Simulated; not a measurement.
Geometry relaxation, with input and output: AlN₂H₅ (part 2 of 2)

The same run, continued: AlN₂H₅; RKS B3LYP-D4/def2-SVP. The input holds or restrains some coordinates. It belongs to a series of runs on one base structure; here: pulled along the bonds that form and break, towards end B.

Geometry of the input (Å):
```
Al 0.0000  0.0000  0.0000
H  1.0441  0.0000  1.4169
N  2.0840  0.0000  0.3891
H  2.5506  -0.9179  0.1373
H  2.5353  0.9179  0.1109
N  -1.6627  0.0000  -0.9600
H  -2.3316  -0.8164  -0.8614
H  -1.9118  0.8164  -1.5886
```

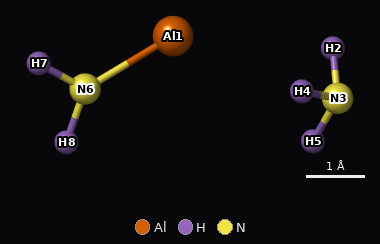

**Figure 1.** The geometry at step 9 of the log (ball-and-stick view, seen at a tilt; atoms are numbered from 1 in the order of the input).

### The program's output, continued
```
relax step  18: F+E_penalty+E_count = -9654.95573223 eV  Δ(F+E_penalty+E_count) = -2.673e-2 eV  max|allowed force component| = 6.921e-1 eV/Å  E_restraint = 0.00766054 eV  max|allowed force component, restraints' pulls added| = 2.508e-1 eV/Å  Δτ_max = 0.1741 Å  (26 SCF iters, accepted)
the calculation of the forces begins
reference -9654.75244893 eV, -354.8056082720 hartree; 16, 16 occupied and 55, 55 virtual orbitals, 764 factors
relax step  19: F+E_penalty+E_count = -9654.96090394 eV  Δ(F+E_penalty+E_count) = -5.172e-3 eV  max|allowed force component| = 7.299e-1 eV/Å  E_restraint = 0.00779636 eV  max|allowed force component, restraints' pulls added| = 7.181e-2 eV/Å  Δτ_max = 0.1103 Å  (27 SCF iters, accepted)
  distance H 1 - N 2 = 1.0373 Å
  distance Al 0 - H 1 = 2.7623 Å
  distance Al 0 - N 2 = 3.1189 Å
764 factors; integrals over basis functions are off by at most 7.8e-4 eV
mean field -9654.75221557 eV, -354.8055996962 hartree, gradient 8.6e-6 eV, S^2 0.000000; 1 other end points of the search recorded, 0 dependent functions left out
the calculation of the forces begins
reference -9654.75244893 eV, -354.8056082720 hartree; 16, 16 occupied and 55, 55 virtual orbitals, 764 factors
Total energy: -9654.96113730 eV, -354.8132774280 hartree
Atom 0 at    -0.961281    -0.166636     1.024223 Å, force    -0.037818     0.007154    -0.016158 eV/Å
Atom 1 at     1.791527    -0.072333     1.232106 Å, force     0.252586     0.112287    -0.652913 eV/Å
Atom 2 at     2.046075     0.096747     0.240795 Å, force    -0.175536    -0.125345     0.729933 eV/Å
Atom 3 at     1.629264    -0.641136    -0.324922 Å, force    -0.016742     0.017987    -0.035881 eV/Å
Atom 4 at     1.659555     0.997469    -0.038434 Å, force    -0.022432    -0.006194    -0.030926 eV/Å
Atom 5 at    -1.199020    -0.095282    -0.772453 Å, force    -0.020723    -0.010955     0.014275 eV/Å
Atom 6 at    -2.108939    -0.275223    -1.201361 Å, force     0.008571     0.004031    -0.004419 eV/Å
Atom 7 at    -0.549281     0.156394    -1.515755 Å, force     0.012094     0.001035    -0.003912 eV/Å
Dipole moment:    -0.174969     0.043070    -0.362994 e Å
```

### Trajectory as extended XYZ (Å, eV, eV/Å), 13 of the 19 frames kept, from step=1 to step=19
```
8
Properties=species:S:1:pos:R:3:forces:R:3 step=1 energy=-9652.20758
Al    0.0000    0.0000    0.0000   -1.3504  -0.3187   0.3486
H     1.0441    0.0000    1.4169    0.3455  -0.0149  -0.0851
N     2.0840    0.0000    0.3891   -1.4797   0.1172  -1.4068
H     2.5506   -0.9179    0.1373    0.2165   1.1927   0.3058
H     2.5353    0.9179    0.1109    0.3530  -1.1661   0.4304
N    -1.6627    0.0000   -0.9600    1.3638   0.2973   0.2174
H    -2.3316   -0.8164   -0.8614    0.7367   1.5566  -0.4943
H    -1.9118    0.8164   -1.5886   -0.1856  -1.6642   0.6841
8
Properties=species:S:1:pos:R:3:forces:R:3 step=3 energy=-9651.93211
Al   -0.3368   -0.0041   -0.1836    6.1079  -0.2073   4.5615
H     1.3075    0.0006    1.4732    3.8287   0.0301  -3.8052
N     2.2007    0.0015    0.5361   -2.1107   0.0567   2.1130
H     2.5536   -0.9066    0.1456   -0.4209   1.1743   0.7954
H     2.5392    0.9064    0.1209   -0.3917  -1.2076   0.9083
N    -1.7009    0.0014   -0.9890   -5.7648   0.0579  -3.7579
H    -2.3333   -0.8034   -0.8701   -0.3724   0.7218  -0.6368
H    -1.9221    0.8042   -1.5888   -0.8760  -0.6260  -0.1783
8
Properties=species:S:1:pos:R:3:forces:R:3 step=4 energy=-9652.69029
Al   -0.4522   -0.0071   -0.2258    7.4619  -0.1534   5.1118
H     1.5056    0.0018    1.4488    2.5569   0.0273  -2.7994
N     2.2902    0.0029    0.6590   -0.2870   0.0450   1.1525
H     2.5394   -0.8871    0.1618   -0.7018   1.2627   0.8801
H     2.5249    0.8859    0.1388   -0.6810  -1.3019   0.9810
N    -1.7832    0.0002   -1.0420   -5.2937   0.0429  -3.5165
H    -2.3618   -0.7958   -0.8912   -1.5914  -0.3941  -0.6732
H    -1.9550    0.7993   -1.6052   -1.4638   0.4713  -1.1363
8
Properties=species:S:1:pos:R:3:forces:R:3 step=5 energy=-9654.06637
Al   -0.4631   -0.0107   -0.1857    1.7763  -0.0698   1.4775
H     1.7000    0.0038    1.4634    0.6029   0.0202  -1.0550
N     2.4557    0.0053    0.7568    0.8528  -0.0335   0.6334
H     2.5173   -0.8350    0.1826   -0.3999   0.1215   0.2994
H     2.5044    0.8326    0.1640   -0.3880  -0.0860   0.3066
N    -1.8907   -0.0054   -1.1218   -0.0769   0.0124  -0.2643
H    -2.4697   -0.8189   -0.9396   -1.0629   0.4497  -0.8809
H    -2.0460    0.8284   -1.6756   -1.3044  -0.4146  -0.5167
8
Properties=species:S:1:pos:R:3:forces:R:3 step=7 energy=-9654.69765
Al   -0.5495    0.0411    0.1904   -0.7787   0.0108  -0.1616
H     1.8938    0.0188    1.5040    0.5107  -0.0467  -0.8250
N     2.5633   -0.0271    0.7106    0.1612  -0.0367   0.5693
H     2.2798   -0.7876    0.0905   -0.0803   0.0469   0.1821
H     2.4868    0.8374    0.1745   -0.1022   0.0237   0.1049
N    -1.8708    0.0051   -1.0723    0.6931   0.0279   0.5024
H    -2.4822   -0.8091   -1.1666   -0.1196   0.2803  -0.3029
H    -2.0133    0.7214   -1.7869   -0.2842  -0.3063  -0.0693
8
Properties=species:S:1:pos:R:3:forces:R:3 step=9 energy=-9654.80715 accepted=F
Al   -0.6920   -0.0413    0.5345   -0.5182  -0.0195  -0.1359
H     1.9438    0.0262    1.4568    0.2077   0.0142  -0.2800
N     2.4713    0.0090    0.5740   -0.2414   0.1909  -0.2050
H     2.1064   -0.7969    0.0499    0.1608   0.1938   0.1408
H     2.1784    0.8489    0.0467    0.1875  -0.3848   0.2776
N    -1.6323   -0.0254   -1.0269   -0.0342   0.1510  -0.0209
H    -2.3763   -0.6993   -1.2223    0.0516  -0.0935   0.0791
H    -1.6914    0.6789   -1.7684    0.1862  -0.0522   0.1443
8
Properties=species:S:1:pos:R:3:forces:R:3 step=10 energy=-9654.78480
Al   -0.6434   -0.0255    0.4476   -0.4759  -0.0206   0.0891
H     1.9254    0.0180    1.4688    0.3918  -0.0166  -0.5503
N     2.4911    0.0029    0.6013   -0.0378   0.0095   0.5512
H     2.1490   -0.7887    0.0568    0.0211  -0.0445  -0.0180
H     2.2427    0.8465    0.0850    0.0165   0.0627  -0.0344
N    -1.6857   -0.0131   -1.0320   -0.1062  -0.0284  -0.1013
H    -2.4097   -0.7169   -1.2032    0.0866   0.0082   0.0555
H    -1.7614    0.6768   -1.7802    0.1039   0.0297   0.0083
8
Properties=species:S:1:pos:R:3:forces:R:3 step=11 energy=-9654.80000
Al   -0.6826   -0.0418    0.5225   -0.4790  -0.0077   0.0512
H     1.9156    0.0172    1.4577    0.3886  -0.0097  -0.6501
N     2.4545    0.0065    0.5713   -0.2063   0.1242   0.2947
H     2.1111   -0.7932    0.0285    0.0806   0.1784   0.1206
H     2.2008    0.8601    0.0565    0.0802  -0.2776   0.1660
N    -1.6656   -0.0029   -1.0010    0.2606   0.3453  -0.1738
H    -2.3615   -0.7124   -1.2118   -0.1903  -0.2004  -0.0340
H    -1.6645    0.6665   -1.7795    0.0657  -0.1524   0.2253
8
Properties=species:S:1:pos:R:3:forces:R:3 step=13 energy=-9654.84961
Al   -0.7798   -0.0667    0.7017   -0.3878  -0.0375  -0.1659
H     1.8863    0.0176    1.4137    0.3392   0.0147  -0.7074
N     2.3444    0.0299    0.4828   -0.1787   0.0655   0.5153
H     2.0306   -0.7957   -0.0305    0.0049   0.0809   0.0295
H     2.0276    0.8644   -0.0179    0.0409  -0.1354   0.0777
N    -1.4974   -0.0481   -0.9773    0.0298   0.1227   0.2070
H    -2.2886   -0.6538   -1.2103    0.0649   0.0032  -0.0169
H    -1.4151    0.6525   -1.7180    0.0868  -0.1141   0.0606
8
Properties=species:S:1:pos:R:3:forces:R:3 step=15 energy=-9654.89955
Al   -0.8503   -0.1517    0.8335   -0.2374  -0.0135  -0.0096
H     1.8567    0.0121    1.3586    0.2969   0.0296  -0.6940
N     2.2415    0.0564    0.3964   -0.1590  -0.0106   0.6389
H     1.8979   -0.7509   -0.1218   -0.0105  -0.0170  -0.0136
H     1.8961    0.9041   -0.0517   -0.0080   0.0246   0.0000
N    -1.4236   -0.0392   -0.8853    0.1844   0.2151  -0.4435
H    -2.2641   -0.5362   -1.2038    0.1819   0.1547   0.0264
H    -1.0463    0.5053   -1.6817   -0.2483  -0.3829   0.4953
8
Properties=species:S:1:pos:R:3:forces:R:3 step=16 energy=-9654.92525
Al   -0.8794   -0.1802    0.8834   -0.1789  -0.0018  -0.0289
H     1.8388    0.0033    1.3311    0.2802   0.0347  -0.6612
N     2.1919    0.0639    0.3585   -0.1723  -0.0352   0.6498
H     1.8139   -0.7213   -0.1701   -0.0043   0.0143  -0.0270
H     1.8631    0.9363   -0.0529   -0.0253   0.0032  -0.0171
N    -1.3641   -0.0570   -0.8622    0.0742   0.0011   0.0062
H    -2.2434   -0.4610   -1.1957    0.0641   0.0611  -0.0028
H    -0.9129    0.4161   -1.6480   -0.0377  -0.0773   0.0812
8
Properties=species:S:1:pos:R:3:forces:R:3 step=17 energy=-9654.92901
Al   -0.9260   -0.1686    0.9530   -0.0576  -0.0385  -0.0599
H     1.8141   -0.0259    1.2923    0.2781   0.0831  -0.7405
N     2.1197    0.0830    0.3056   -0.2283  -0.0168   0.7166
H     1.7578   -0.7012   -0.2364   -0.0334   0.0545  -0.0185
H     1.7421    0.9586   -0.0605    0.0104  -0.1071   0.0197
N    -1.2478   -0.1324   -0.8355   -0.6673   0.0656  -0.2305
H    -2.2078   -0.3471   -1.1788    0.7524   0.1247   0.1970
H    -0.7441    0.3336   -1.5956   -0.0543  -0.1655   0.1160
8
Properties=species:S:1:pos:R:3:forces:R:3 step=19 energy=-9654.96090
Al   -0.9613   -0.1666    1.0242   -0.0378   0.0072  -0.0162
H     1.7915   -0.0723    1.2321    0.2526   0.1123  -0.6529
N     2.0461    0.0967    0.2408   -0.1755  -0.1253   0.7299
H     1.6293   -0.6411   -0.3249   -0.0167   0.0180  -0.0359
H     1.6596    0.9975   -0.0384   -0.0224  -0.0062  -0.0309
N    -1.1990   -0.0953   -0.7725   -0.0207  -0.0110   0.0143
H    -2.1089   -0.2752   -1.2014    0.0086   0.0040  -0.0044
H    -0.5493    0.1564   -1.5158    0.0121   0.0010  -0.0039
```

### Key numbers

| quantity | value |
| --- | --- |
| outcome | converged under the restraints of the input |
| total energy | −9654.9611 eV |
| mean-field energy | −9654.7524 eV |
| largest force (length of the vector) at the end, held atoms and coordinates included | 0.761 eV/Å |
| hardware | 1 thread of Arm Neoverse V2, 24 GiB of memory available, shared host |
| wall time | 33 s |
| peak memory | 0.13 GiB |
